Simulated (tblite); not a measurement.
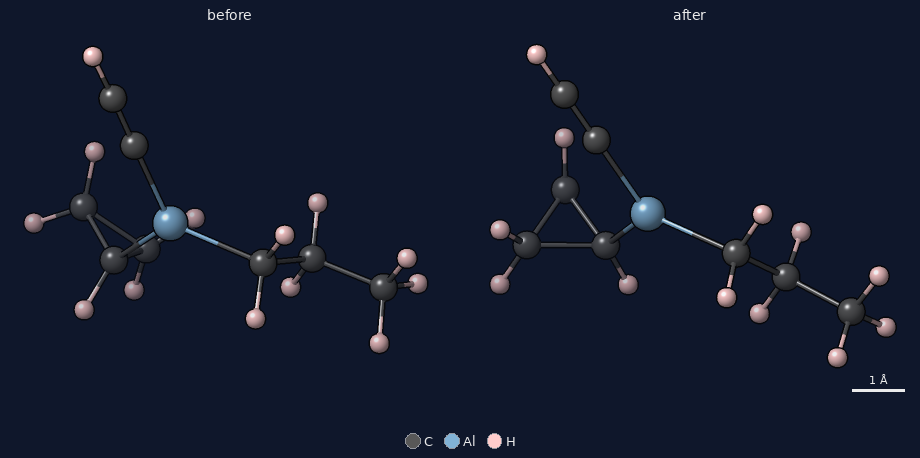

The structure of C8H13Al before (left) and after (right) a relaxation, at one scale.

The picture is a ball-and-stick view, seen from a free direction.

These are results of GFN2-xTB geometry optimisation, gas phase (tblite 0.8.0), not measurements. 

What changed between the two?

The atom that moves furthest after the best rigid fit is an H atom (2.40 Å). By element the largest moves are H 2.40 Å, C 1.39 Å, Al 0.51 Å. Some distances before and after: C–H 1.115 → 1.081 Å, C–C 1.512 → 1.484 Å, Al–C 2.006 → 1.985 Å, C–C 1.192 → 1.212 Å. Bond angles that change, for instance: H–C–H 121.6° → 113.5°, C–C–H 113.2° → 118.7°, C–Al–C 119.2° → 114.6°. Among other motions, torsion angles change about Al–C by about 80°, Al–C by about 30°. The energy falls by 34.2 kJ/mol in 198 geometry steps.

The GFN2-xTB geometry optimisation behind this (22 atoms in its input) needed 2 s on one thread of Arm Neoverse V1, with a peak memory of 0.18 GiB. The host was shared, so the time is rough.
